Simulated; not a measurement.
# Au(100) / 3 layers LiH / Au(100): current against voltage

How much leaks through the barrier in Au(100) / 3 layers LiH / Au(100)?

Calculated with an electronic-structure code; plane-wave DFT, PBE+D3(BJ), PAW files; relaxation of a short slab with its lowest layers held; PAW set soft_1, in the first sound run; inputs show where later runs differ.

### Step 1. Starting point

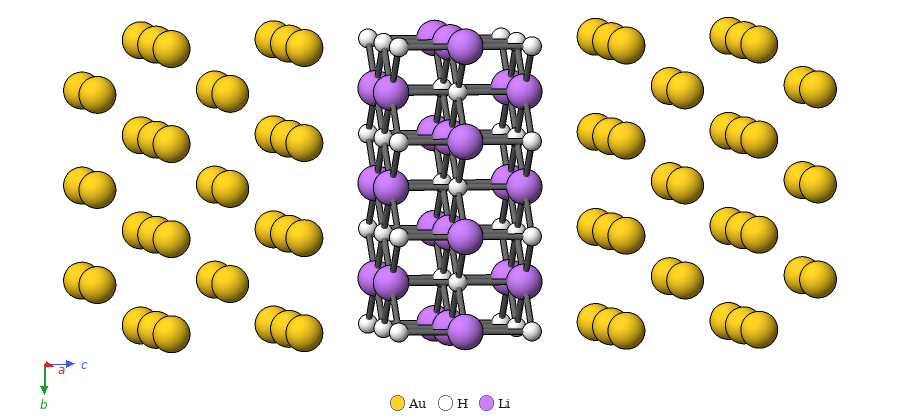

Start, viewed from the side, with the c axis across the page; gold yellow, hydrogen white, lithium purple. 2×3×1 cells are drawn. Some periodic images of atoms are drawn too.

The cell holds 14 atoms: 8 Au, 3 H and 3 Li. Its edges and angles: a = 2.884 Å, b = 2.884 Å, c = 37.123 Å, α = 90.0°, β = 90.0°, γ = 90.0°. It derives from LiH and Au. Vacuum lies along c.

### Step 2. Relaxing the junction's middle

The distances at the junction aren't known in advance. A short slab of four layers a side finds them cheaply; its lowest layers are held. D3(BJ) dispersion is added in case the barrier binds weakly; it also acts between the metal's atoms, where it tends to overbind.

Input file input.yaml:

```yaml
crystal:
  lattice:
    - [2.8837582304, 0.0, 0.0]
    - [0.0, 2.8837582304, 0.0]
    - [0.0, 0.0, 37.1225055324]
  atoms:
    - { symbol: Au, position: [0.5, 0.5, 0.1616270215] }
    - { symbol: Au, position: [0.0, 0.0, 0.2165566382] }
    - { symbol: Au, position: [0.5, 0.5, 0.2714862549] }
    - { symbol: Au, position: [0.0, 0.0, 0.3264158716] }
    - { symbol: H, position: [0.0, 0.0, 0.4045355987] }
    - { symbol: Li, position: [0.5, 0.5, 0.4045355987] }
    - { symbol: H, position: [0.5, 0.5, 0.4595932446] }
    - { symbol: Li, position: [0.0, 0.0, 0.4595932446] }
    - { symbol: H, position: [0.0, 0.0, 0.5146508906] }
    - { symbol: Li, position: [0.5, 0.5, 0.5146508906] }
    - { symbol: Au, position: [0.0, 0.0, 0.5927706176] }
    - { symbol: Au, position: [0.5, 0.5, 0.6477002343] }
    - { symbol: Au, position: [0.0, 0.0, 0.702629851] }
    - { symbol: Au, position: [0.5, 0.5, 0.7575594677] }
kpoints:
  mp_grid: { grid: [9, 9, 1] }
hamiltonian:
  xc: pbe
  dispersion: d3bj
  pseudopotentials: { kind: paw, paw: { folder: soft_1 } }
scf:
  occupations: { method: fermi_dirac, width: 0.1 }
relax:
  f_tol: 0.03
  max_steps: 80
  constraints: [{ sites: [0, 1] }]
output:
  write_potential: true
  write_density: true
  volumetric_format: npy
```

Started as:

```sh
$ dft run input.yaml --threads 4 --pin off --max-ram 15360MiB --backend cpu --events-out ev --progress --plain --runs-dir out
```

Numbers of over 12 decimals in the logs are rounded to 6 here.

Output:

```text
Warning: crystal.symmetry: narrowed to the stabiliser of the relax constraints — unitary ops 16 → 8; lowered at sites 0, 1, 12, 13 (the operations that carried what is held of a site onto what its image site leaves free; the constrained walk keeps no symmetry that its constraints do not admit)
Engine: dft, aarch64-unknown-linux-gnu
Pseudopotentials: kind: paw
Pseudopotential: Au, paw, valence charge 19, recommended cutoff 420 eV (normal), soft_1/Au.paw
Pseudopotential: H, paw, valence charge 1, recommended cutoff 420 eV (normal), soft_1/H.paw
Pseudopotential: Li, paw, valence charge 3, recommended cutoff 420 eV (normal), soft_1/Li.paw
Functional definition: PBE
  parameter kappa = 0.804
  parameter beta = 0.066725
  exchange = pbe_x(kappa = kappa, mu = beta*pi^2/3)
  correlation = pbe_c(beta = beta)
Crystal: 14 atoms, lattice volume = 308.713 Å³
Basis set: ecut = 420 eV, 6017 PW (Γ), exchange–correlation on 40×40×500 points (8 copies of the dense FFT grid, shifted against one another)
Bands: 99, of which v1, the nominal top of the filled ones, is band 82 counted from 1 (81 counted from 0)
Symmetry: 8 space group operations
k-points: 15 of 81
Non-local potential: Au, projectors of the file, l = 0: 3, l = 1: 2, l = 2: 2, l = 3: 1
Non-local potential: H, projectors of the file, l = 0: 2, l = 1: 1
Non-local potential: Li, projectors of the file, l = 0: 3, l = 1: 2, l = 2: 1
PAW form: soft (Blöchl's): semilocal exchange-correlation on the pseudo side does not see the compensation charge
PAW one-centre angular grid: Au, 590 points (default); XC on 64 Gauss nodes
PAW one-centre angular grid: H, 110 points (default); XC on 64 Gauss nodes
PAW one-centre angular grid: Li, 110 points (default); XC on 96 Gauss nodes
Initial density: superposition of atomic densities (neutral atoms: chi_scale 0, normalization atom)
Initial wavefunctions: pseudopotential atomic-orbital guess
Functional: x = pbe(κ = 0.804, μ = 0.219515), c = pbe(β = 0.066725)
SCF iter   1: F=—  HF=-105883.773797 eV  |F-HF|=—  |Δ(HF+E_count)|=         —  Δρ=6.71e-2  dr2=1.70e2  ethr=3.10e-3  ⟨swp⟩=8.8  Hψ=6593  notcnv=0  defer=30
preconditioner: auto → LDOS  [metal: Δε(μ)=0.032 eV  Ē_g=7.130 eV  σ=0.100 eV  W_gap=0.08  n_scr=80 (ndim 8)  ℏωp=20.5 eV  f_vac=0.322  D(μ)=5.70/eV (n_scr^D=20)  β→1.0]
SCF iter   2: F=—  HF=-105880.004448 eV  |F-HF|=—  |Δ(HF+E_count)|=    3.77e0  Δρ=4.03e-2  dr2=2.12e1  ethr=3.10e-3  ⟨swp⟩=3.0  Hψ=3111  notcnv=0  defer=66
SCF iter   3: F=—  HF=-105878.582818 eV  |F-HF|=—  |Δ(HF+E_count)|=    1.42e0  Δρ=3.00e-2  dr2=8.48e0  ethr=3.10e-3  ⟨swp⟩=2.4  Hψ=3021  notcnv=0  defer=77
SCF iter   4: F=—  HF=-105877.558271 eV  |F-HF|=—  |Δ(HF+E_count)|=    1.02e0  Δρ=4.99e-3  dr2=3.43e0  ethr=3.10e-3  ⟨swp⟩=2.1  Hψ=2518  notcnv=0  defer=87
SCF iter   5: F=—  HF=-105877.206813 eV  |F-HF|=—  |Δ(HF+E_count)|=   3.51e-1  Δρ=3.69e-3  dr2=7.46e-1  ethr=2.09e-3  ⟨swp⟩=2.6  Hψ=2082  notcnv=0  defer=83
SCF iter   6: F=—  HF=-105877.126610 eV  |F-HF|=—  |Δ(HF+E_count)|=   8.02e-2  Δρ=2.84e-3  dr2=5.65e-2  ethr=4.55e-4  ⟨swp⟩=2.7  Hψ=2401  notcnv=0  defer=96
SCF iter   7: F=—  HF=-105877.116515 eV  |F-HF|=—  |Δ(HF+E_count)|=   1.01e-2  Δρ=6.69e-4  dr2=2.01e-3  ethr=3.45e-5  ⟨swp⟩=2.0  Hψ=2333  notcnv=0  defer=96
SCF iter   8: F=—  HF=-105877.115807 eV  |F-HF|=—  |Δ(HF+E_count)|=   7.08e-4  Δρ=1.65e-4  dr2=1.22e-3  ethr=1.22e-6  ⟨swp⟩=3.1  Hψ=2776  notcnv=0  defer=96
SCF iter   9: F=—  HF=-105877.115710 eV  |F-HF|=—  |Δ(HF+E_count)|=   9.75e-5  Δρ=4.72e-5  dr2=1.72e-4  ethr=7.45e-7  ⟨swp⟩=1.3  Hψ=1400  notcnv=0  defer=96
SCF iter  10: F=-105877.115698 eV  HF=-105877.115702 eV  |F-HF|=3.96e-6  |Δ(HF+E_count)|=   7.89e-6  Δρ=2.68e-5  dr2=6.20e-6  ethr=1.37e-8  ⟨swp⟩=10.6  Hψ=11961  notcnv=0
SCF 1 converged in 10 iterations: F = -105877.115698 eV  dr2 = 6.20e-6
  greatest PAW one-centre occupation: 1.000 electrons in one spin orbital (limit 2), on the Au atom at site 3 (counted from 0), in its partial waves of l = 0
relax step   1: F+E_penalty+E_count = -105877.11569795 eV  Δ(F+E_penalty+E_count) = +0.000e0 eV  max|allowed force component| = 5.490e-1 eV/Å  Δτ_max = 0.0000 Å  (10 SCF iters, dr2 threshold 2.25e-5 eV, accepted)
Initial density: handed on by an earlier stage of this run
Initial wavefunctions: those handed on with the density
iter 1 solved again at ethr=1.10e-4 eV; its pass at ethr=3.10e-3 eV (dr2=1.81e-1 eV) is discarded
SCF iter   1: F=—  HF=-105877.318878 eV  |F-HF|=—  |Δ(HF+E_count)|=         —  Δρ=5.70e-3  dr2=1.99e-1  ethr=1.10e-4  ⟨swp⟩=1.6  Hψ=5520  notcnv=0  defer=98
preconditioner: auto → LDOS  [metal: Δε(μ)=0.051 eV  Ē_g=8.661 eV  σ=0.100 eV  W_gap=0.13  n_scr=80 (ndim 8)  ℏωp=20.5 eV  f_vac=0.319  D(μ)=2.78/eV (n_scr^D=14)  β→1.0]
SCF iter   2: F=—  HF=-105877.310459 eV  |F-HF|=—  |Δ(HF+E_count)|=   8.42e-3  Δρ=3.61e-3  dr2=9.37e-2  ethr=1.10e-4  ⟨swp⟩=2.1  Hψ=2470  notcnv=0  defer=98
SCF iter   3: F=—  HF=-105877.289420 eV  |F-HF|=—  |Δ(HF+E_count)|=   2.10e-2  Δρ=1.10e-3  dr2=8.62e-3  ethr=5.71e-5  ⟨swp⟩=2.1  Hψ=2617  notcnv=0  defer=96
SCF iter   4: F=—  HF=-105877.287411 eV  |F-HF|=—  |Δ(HF+E_count)|=   2.01e-3  Δρ=2.57e-4  dr2=3.05e-4  ethr=5.26e-6  ⟨swp⟩=2.2  Hψ=2124  notcnv=0  defer=96
SCF iter   5: F=-105877.287354 eV  HF=-105877.287355 eV  |F-HF|=1.81e-6  |Δ(HF+E_count)|=   5.60e-5  Δρ=5.47e-5  dr2=1.51e-5  ethr=1.15e-8  ⟨swp⟩=10.5  Hψ=13248  notcnv=0
SCF 2 converged in 5 iterations: F = -105877.287354 eV  dr2 = 1.51e-5
  greatest PAW one-centre occupation: 1.000 electrons in one spin orbital (limit 2), on the Au atom at site 2 (counted from 0), in its partial waves of l = 0
relax step   2: F+E_penalty+E_count = -105877.28735354 eV  Δ(F+E_penalty+E_count) = -1.717e-1 eV  max|allowed force component| = 1.919e-1 eV/Å  Δτ_max = 0.1947 Å  (5 SCF iters, dr2 threshold 1.88e-5 eV, accepted)
SCF iter   1: F=—  HF=-105877.497556 eV  |F-HF|=—  |Δ(HF+E_count)|=         —  Δρ=7.40e-3  dr2=5.34e-1  ethr=1.75e-3  ⟨swp⟩=4.9  Hψ=4159  notcnv=0  defer=81
preconditioner: auto → LDOS  [metal: Δε(μ)=0.043 eV  Ē_g=8.604 eV  σ=0.100 eV  W_gap=0.11  n_scr=80 (ndim 8)  ℏωp=20.5 eV  f_vac=0.322  D(μ)=2.70/eV (n_scr^D=14)  β→1.0]
SCF iter   2: F=—  HF=-105877.450471 eV  |F-HF|=—  |Δ(HF+E_count)|=   4.71e-2  Δρ=4.11e-3  dr2=7.68e-2  ethr=3.26e-4  ⟨swp⟩=2.1  Hψ=2577  notcnv=0  defer=93
SCF iter   3: F=—  HF=-105877.430885 eV  |F-HF|=—  |Δ(HF+E_count)|=   1.96e-2  Δρ=1.73e-3  dr2=1.65e-2  ethr=4.68e-5  ⟨swp⟩=2.2  Hψ=2629  notcnv=0  defer=93
SCF iter   4: F=—  HF=-105877.427702 eV  |F-HF|=—  |Δ(HF+E_count)|=   3.18e-3  Δρ=4.03e-4  dr2=1.44e-3  ethr=1.00e-5  ⟨swp⟩=2.1  Hψ=2258  notcnv=0  defer=93
[...]
relax step   6: F+E_penalty+E_count = -105877.81996804 eV  Δ(F+E_penalty+E_count) = -1.128e-1 eV  max|allowed force component| = 2.338e-1 eV/Å  Δτ_max = 0.1948 Å  (6 SCF iters, dr2 threshold 1.00e-4 eV, accepted)
relax step   7: F+E_penalty+E_count = -105877.88836513 eV  Δ(F+E_penalty+E_count) = -6.840e-2 eV  max|allowed force component| = 2.773e-1 eV/Å  Δτ_max = 0.1913 Å  (6 SCF iters, dr2 threshold 1.84e-5 eV, accepted)
relax step   8: F+E_penalty+E_count = -105877.93271830 eV  Δ(F+E_penalty+E_count) = -4.435e-2 eV  max|allowed force component| = 2.249e-1 eV/Å  Δτ_max = 0.1928 Å  (6 SCF iters, dr2 threshold 2.59e-5 eV, accepted)
relax step   9: F+E_penalty+E_count = -105877.98942803 eV  Δ(F+E_penalty+E_count) = -5.671e-2 eV  max|allowed force component| = 8.051e-2 eV/Å  Δτ_max = 0.1950 Å  (6 SCF iters, dr2 threshold 3.33e-5 eV, accepted)
relax step  10: F+E_penalty+E_count = -105878.04411110 eV  Δ(F+E_penalty+E_count) = -5.468e-2 eV  max|allowed force component| = 1.223e-1 eV/Å  Δτ_max = 0.1950 Å  (9 SCF iters, accepted)
relax step  11: F+E_penalty+E_count = -105878.09550104 eV  Δ(F+E_penalty+E_count) = -5.139e-2 eV  max|allowed force component| = 9.128e-2 eV/Å  Δτ_max = 0.1900 Å  (8 SCF iters, dr2 threshold 1.92e-6 eV, accepted)
relax step  12: F+E_penalty+E_count = -105878.13897470 eV  Δ(F+E_penalty+E_count) = -4.347e-2 eV  max|allowed force component| = 6.819e-2 eV/Å  Δτ_max = 0.1942 Å  (7 SCF iters, dr2 threshold 4.64e-6 eV, accepted)
relax step  13: F+E_penalty+E_count = -105878.17202780 eV  Δ(F+E_penalty+E_count) = -3.305e-2 eV  max|allowed force component| = 1.614e-1 eV/Å  Δτ_max = 0.1921 Å  (7 SCF iters, dr2 threshold 2.59e-6 eV, accepted)
relax step  14: F+E_penalty+E_count = -105878.19258998 eV  Δ(F+E_penalty+E_count) = -2.056e-2 eV  max|allowed force component| = 1.749e-1 eV/Å  Δτ_max = 0.1939 Å  (7 SCF iters, dr2 threshold 1.45e-5 eV, accepted)
relax step  15: F+E_penalty+E_count = -105878.20058206 eV  Δ(F+E_penalty+E_count) = -7.992e-3 eV  max|allowed force component| = 1.610e-1 eV/Å  Δτ_max = 0.1924 Å  (6 SCF iters, dr2 threshold 3.06e-5 eV, accepted)
relax step  16: F+E_penalty+E_count = -105878.20751541 eV  Δ(F+E_penalty+E_count) = -6.933e-3 eV  max|allowed force component| = 4.693e-2 eV/Å  Δτ_max = 0.0428 Å  (5 SCF iters, dr2 threshold 2.19e-5 eV, accepted)
SCF iter   1: F=—  HF=-105878.209430 eV  |F-HF|=—  |Δ(HF+E_count)|=         —  Δρ=7.44e-4  dr2=4.18e-3  ethr=4.19e-5  ⟨swp⟩=2.9  Hψ=2852  notcnv=0  defer=87
preconditioner: auto → LDOS  [metal: Δε(μ)=0.111 eV  Ē_g=8.880 eV  σ=0.100 eV  W_gap=0.27  n_scr=80 (ndim 8)  ℏωp=20.5 eV  f_vac=0.378  D(μ)=2.81/eV (n_scr^D=14)  β→1.0]
SCF iter   2: F=—  HF=-105878.209165 eV  |F-HF|=—  |Δ(HF+E_count)|=   2.65e-4  Δρ=4.60e-4  dr2=1.31e-3  ethr=2.55e-6  ⟨swp⟩=2.4  Hψ=2535  notcnv=0  defer=87
SCF iter   3: F=—  HF=-105878.208884 eV  |F-HF|=—  |Δ(HF+E_count)|=   2.81e-4  Δρ=1.67e-4  dr2=1.42e-4  ethr=8.01e-7  ⟨swp⟩=2.3  Hψ=2305  notcnv=0  defer=87
SCF iter   4: F=—  HF=-105878.208855 eV  |F-HF|=—  |Δ(HF+E_count)|=   2.98e-5  Δρ=2.68e-5  dr2=8.25e-6  ethr=8.64e-8  ⟨swp⟩=2.9  Hψ=2586  notcnv=0  defer=87
SCF iter   5: F=—  HF=-105878.208467 eV  |F-HF|=—  |Δ(HF+E_count)|=   3.88e-4  Δρ=6.55e-6  dr2=4.75e-7  ethr=5.03e-9  ⟨swp⟩=2.1  Hψ=2184  notcnv=0  defer=87
SCF iter   6: F=-105878.208467 eV  HF=-105878.208467 eV  |F-HF|=6.80e-9  |Δ(HF+E_count)|=   1.12e-7  Δρ=2.95e-6  dr2=4.75e-8  ethr=6.10e-11  ⟨swp⟩=10.3  Hψ=10535  notcnv=0
SCF 17 converged in 6 iterations: F = -105878.208467 eV  dr2 = 4.75e-8
relax step  17: F+E_penalty+E_count = -105878.20846709 eV  Δ(F+E_penalty+E_count) = -9.517e-4 eV  max|allowed force component| = 5.136e-3 eV/Å  Δτ_max = 0.0182 Å  (6 SCF iters, accepted)
NSCF: frozen V_eff on 15 k-points
the band table was solved once a step of the walk had ended and its energy, with any forces and stress, was formed, with the checks that follow a solve (7616 applications of the Hamiltonian). They found nothing against the state; the energy, forces and stress were not computed again (output.eigenvalues in the input reference)
WARN: The output density's exchange-correlation potential varies sharply where the density is thin. Do not read a vacuum level from v_tot or v_xc, or from such a field of the output density. On a cell that repeats whose density bears no net charge and no dipole along the vacuum's axis use v_es (v_loc + v_h of the components); under efield.dipole_correction with no amplitude use v_es + v_field, which holds any externa [...]
SCF converged after 6 iterations
Free energy (F): -105878.208467 eV
Harris-Foulkes:  -105878.208467 eV  (|F-HF|=6.80e-9)
Internal energy: -105878.117721 eV  (E = F + TS)
E sigma→0 (E₀):  -105878.163094 eV
Entropy (-TS):   -0.090746 eV (-6.482 meV/atom)
Fermi energy:    7.469163 eV
--- Per-component energies (eV) ---
  E_band       = -3856.444960
  E_kinetic    = 4715.800559
  E_local      = -254046.098942  (includes V_loc(G=0)·N_el)
  E_nonlocal   = 726.779425
  E_hartree    = 125067.081344
  E_xc         = -1776.698896
  E_vxc        = -2161.795898  (∫ρ·V_xc dr)
  E_paw        = -77927.417746  (= ΣΔE_a)
  E_vpaw       = -3225.319554  (= ΣTr[D̂ρ^β])
  E_aug_tail   = 0.011489  (compensation charges beyond the density's cutoff)
  E_ewald      = 97367.925299
  E_disp       = -5.500253  (pairwise vdW)
  E_smearing   = -0.090746  (= −TS)
  E_closure    = -0.000000  (closes the sum)
  Σ components = -105878.208467   (vs F -105878.208467, Δ=0.00e0)
--- Forces (eV/Å), atoms counted from 1 ---
  atom   1  Au    -0.00000000    -0.00000000    -0.13595148
  atom   2  Au     0.00000000     0.00000000     0.12706711
  atom   3  Au     0.00000000     0.00000000     0.00160653
  atom   4  Au     0.00000000    -0.00000000     0.00513612
  atom   5  H     -0.00000000     0.00000000    -0.00222135
  atom   6  Li    -0.00000000    -0.00000000    -0.00185492
  atom   7  H      0.00000000     0.00000000     0.00077041
  atom   8  Li    -0.00000000    -0.00000000    -0.00067019
  atom   9  H      0.00000000     0.00000000     0.00174841
  atom  10  Li     0.00000000     0.00000000     0.00158194
  atom  11  Au     0.00000000     0.00000000     0.00124495
  atom  12  Au    -0.00000000    -0.00000000    -0.00090080
  atom  13  Au     0.00000000     0.00000000     0.00150899
  atom  14  Au     0.00000000     0.00000000     0.00094166
  max |Σ_I F_I| component: 7.38e-6 eV/Å
--- Band table (eV; the first three rows and the last of 15) ---
  k-point 0: bands = [... 78 lower, 5.6182, 5.6182, 5.6235, 5.6235, 5.6331, 5.6510, 7.2492, 7.9436, ... 13 higher]
  k-point 1: bands = [... 78 lower, 5.4961, 5.5083, 5.6845, 5.6892, 5.7255, 6.0586, 7.6532, 8.4721, ... 13 higher]
  k-point 2: bands = [... 78 lower, 5.3855, 5.3908, 5.6620, 5.6624, 6.3910, 6.8002, 8.5333, 9.2541, ... 13 higher]
  k-point 14: bands = [... 78 lower, 8.2739, 8.3010, 8.5754, 9.2547, 9.5332, 10.0552, 10.1328, 10.4010, ... 13 higher]
--- Relaxed structure (17 steps of the walk, 17 accepted, 0 SCFs on fresh bases) ---
  F+E_penalty+E_count = -105878.20846709 eV   max|allowed force component| = 5.136e-3 eV/Å
  atoms:
    - { symbol: Au, position: [0.500000, 0.500000, 0.161627] }
    - { symbol: Au, position: [0.0, 0.0, 0.216557] }
    - { symbol: Au, position: [0.500000, 0.500000, 0.272574] }
    - { symbol: Au, position: [5.51051944427943e-18, 0, 0.328619] }
    - { symbol: H, position: [-6.483899465264588e-17, 0, 0.378611] }
    - { symbol: Li, position: [0.500000, 0.500000, 0.376875] }
    - { symbol: H, position: [0.500000, 0.500000, 0.430080] }
    - { symbol: Li, position: [-7.378099977772078e-17, 0, 0.430094] }
    - { symbol: H, position: [-8.274876659789634e-17, 0, 0.481566] }
    - { symbol: Li, position: [0.500000, 0.500000, 0.483310] }
    - { symbol: Au, position: [-1.530973713062353e-16, 0, 0.531558] }
    - { symbol: Au, position: [0.500000, 0.500000, 0.587638] }
    - { symbol: Au, position: [-1.474740158138447e-16, 0, 0.643666] }
    - { symbol: Au, position: [0.500000, 0.500000, 0.699448] }
```

Run time: 3.7 min. Hardware: 4 threads of Arm Neoverse V1, shared host; peak memory 1.1 GiB; 15 min of CPU time.

Relaxation path:

```tsv
step	energy less that of the first step (eV)	largest force component (eV/Å)
1	0.0000	0.5490
2	-0.1717	0.1919
3	-0.3114	0.1802
4	-0.4632	0.2133
5	-0.5914	0.4027
6	-0.7043	0.2338
7	-0.7727	0.2773
8	-0.8170	0.2249
9	-0.8737	0.0805
10	-0.9284	0.1223
11	-0.9798	0.0913
12	-1.0233	0.0682
13	-1.0563	0.1614
14	-1.0769	0.1749
15	-1.0849	0.1610
16	-1.0918	0.0469
17	-1.0928	0.0051
```

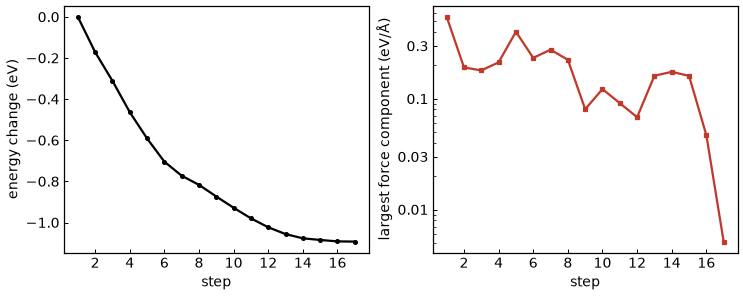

Energy and largest force along the relaxation.

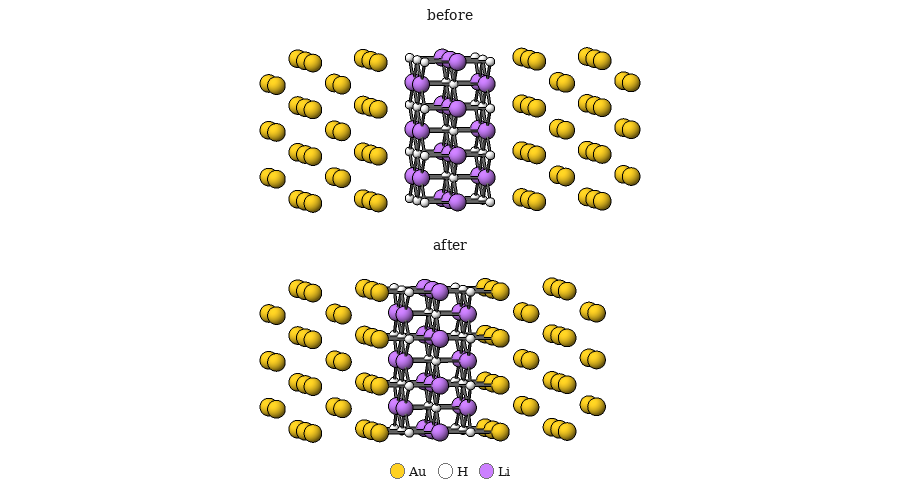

Before and after, at one scale.

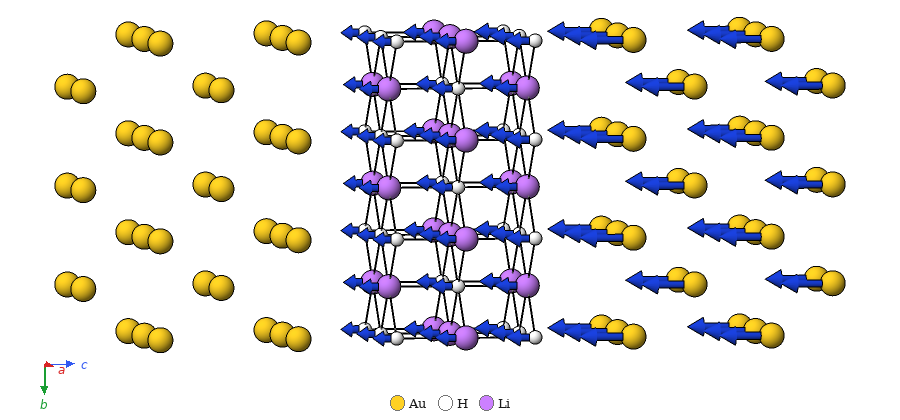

Displacements in the relaxation, scaled; the longest in the cell stands for 2.27 Å. 2×3×1 cells are drawn. Some periodic images of atoms are drawn too.

The atoms that moved most (Å):

```tsv
atom	dx	dy	dz	length
Au11	0.000	0.000	-2.272	2.272
Au12	0.000	0.000	-2.230	2.230
Au13	0.000	0.000	-2.189	2.189
Au14	0.000	0.000	-2.157	2.157
H9	0.000	0.000	-1.228	1.228
Li10	0.000	0.000	-1.163	1.163
H7	0.000	0.000	-1.096	1.096
Li8	0.000	0.000	-1.095	1.095
```

Final coordinates:

```cif
data_structure
_symmetry_space_group_name_H-M 'P 1'
_symmetry_Int_Tables_number 1
_cell_length_a 2.8838
_cell_length_b 2.8838
_cell_length_c 37.1225
_cell_angle_alpha 90.000
_cell_angle_beta 90.000
_cell_angle_gamma 90.000
_cell_volume 308.71
loop_
_atom_site_label
_atom_site_type_symbol
_atom_site_fract_x
_atom_site_fract_y
_atom_site_fract_z
_atom_site_occupancy
Au1 Au 0.50000 0.50000 0.16163 1
Au2 Au 0.00000 0.00000 0.21656 1
Au3 Au 0.50000 0.50000 0.27257 1
Au4 Au 0.00000 0.00000 0.32862 1
H5 H 0.00000 0.00000 0.37861 1
Li6 Li 0.50000 0.50000 0.37687 1
H7 H 0.50000 0.50000 0.43008 1
Li8 Li 0.00000 0.00000 0.43009 1
H9 H 0.00000 0.00000 0.48157 1
Li10 Li 0.50000 0.50000 0.48331 1
Au11 Au 0.00000 0.00000 0.53156 1
Au12 Au 0.50000 0.50000 0.58764 1
Au13 Au 0.00000 0.00000 0.64367 1
Au14 Au 0.50000 0.50000 0.69945 1
```

Numbers from this step:

| Quantity | Value |
| --- | --- |
| free energy | -105878.2085 eV |
| energy at zero smearing | -105878.1631 eV |
| Fermi energy | 7.469 eV |

One spacing between layers goes from 2.90 Å at the start to 1.79 Å. The largest force component on a free atom ends at 0.0051 eV/Å, under the tolerance of 0.03, after 17 steps.

[end of part 1 of 2]

[Logs are printed without paths, hosts, clocks, repeated set-up lines and the standing remarks that a program may print on its own settings, such as how far it seeks lower states.]

[Hosts, paths, dates, database ids (printed as entryN), source tags and the programs' standing remarks are cut or masked in the printed files.]
